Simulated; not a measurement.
# Electrostatic potential of Se/Al(111)

A slab of Se/Al(111) between vacuum on both sides (PBE, 4 × 4 k-points in the plane). The curve is the electrostatic potential energy of an electron, averaged over planes parallel to the surface; zero is the Fermi level.

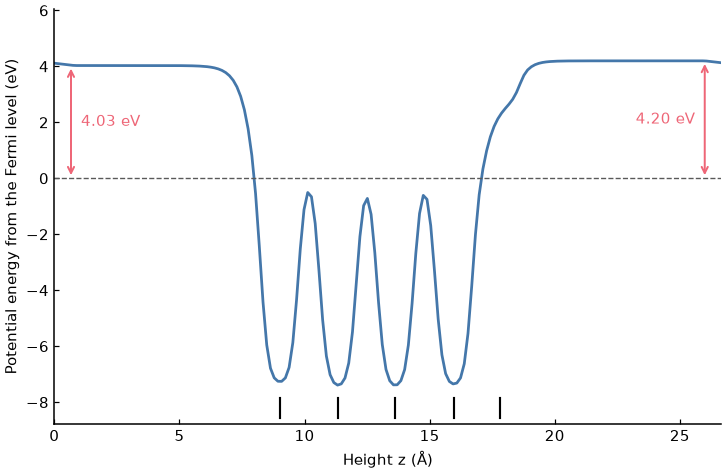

Away from the slab the potential is flat, and its height above the Fermi level is the work function: 4.20 eV on the upper face and 4.03 eV on the lower one. The difference of 0.17 eV is the step that the slab's dipole makes between its two sides. The ticks at the foot mark the five atomic layers, the adsorbate among them, 8.8 Å from the first to the last. There is one Se atom to 63.9 Å² of surface. Se sits on the upper face alone, in fcc hollows; whether it would rather sit elsewhere isn't told here. The lower face is bare. Near the atoms the curve depends on how their cores are smoothed; only its flat parts count here. With so few layers the work function can still change by about a tenth of an eV as the slab grows.

Unless a measurement is named, the values are calculated.

Run time: 3.8 min on 2 threads of Arm Neoverse N1, shared host (relaxation of atoms, PBE, Al36Se, 37 atoms, k-mesh 4×4×1, cutoff 420 eV).
